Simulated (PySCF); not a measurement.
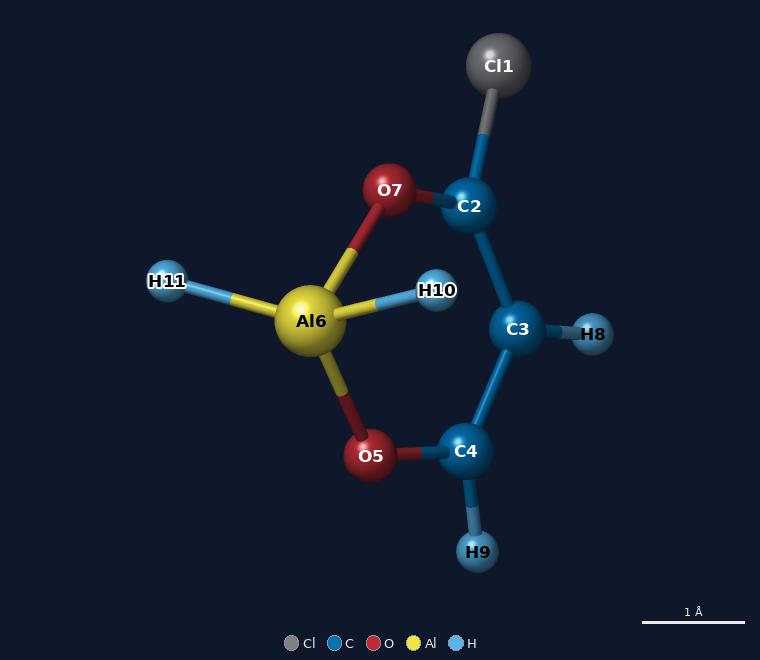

The atoms are numbered. Geometry: a frame of a GFN2-xTB molecular-dynamics simulation, not a minimum.

**Describe the coordination of atom 3.**

C3 has 3 neighbours (C2 at 1.39, C4 at 1.42, H8 at 1.04 Å); the arrangement is trigonal planar.

**How are the neighbours of atom 2 arranged?**

C2 has 3 neighbours (Cl1 at 1.68, C3 at 1.39, O7 at 1.24 Å); the arrangement is trigonal planar.

**What is the geometry at O7?**

O7 has 2 neighbours (C2 at 1.24, Al6 at 1.89 Å); the arrangement is bent.

**How are the neighbours of atom 5 arranged?**

O5 has 2 neighbours (C4 at 1.27, Al6 at 1.85 Å); the arrangement is bent.

**What is the dihedral angle O5–Al6–O7–C2?**

12° in size, that is syn (eclipsed).

Time and hardware: the PBE0/pcSseg-1 NMR shielding run behind this (11 atoms in its input) needed 40 s on one thread (processor not recorded).
